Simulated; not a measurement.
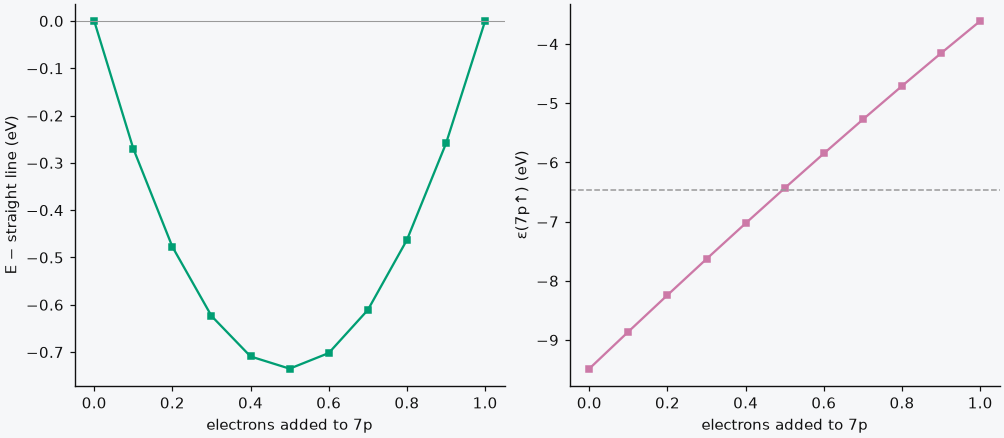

All numbers are computed, not measured: scalar-relativistic Kohn-Sham, PBE, spin-polarised, spherical densities, point nucleus (the in-house radial solver). The occupation of the 7p shell is varied from Fl⁺ ([Rn] 5f14 6d10 7s2 7p1 (high spin)) to Fl ([Rn] 5f14 6d10 7s2 7p2 (high spin)), with spherical fractional occupations. The plot shows the total energy less the straight line between the end points, and the eigenvalue of 7p↑ (the dashed line is minus the energy to take the whole electron out).

### Describe the curve.

The curve is convex (below the straight line), with the largest deviation among the points computed, −0.74 eV, at 0.5. The end points differ by 6.47 eV, the energy to take the electron out. The eigenvalue, which is the slope of the energy (Janak's theorem), moves from −9.48 eV at 0 to −3.61 eV at 1; for a straight line it would stay constant, and a parabola would sag by an eighth of this change, scaled to a whole electron, 0.73 eV. Convexity is the mark of the delocalisation error, which puts fractional charges too low; for p, d and f shells the spherical spreading of the fraction adds to it.

Time and hardware: 11 timed runs behind this took 0.32 to 0.34 s of wall time each (median 0.34 s), on one thread (processor not recorded).
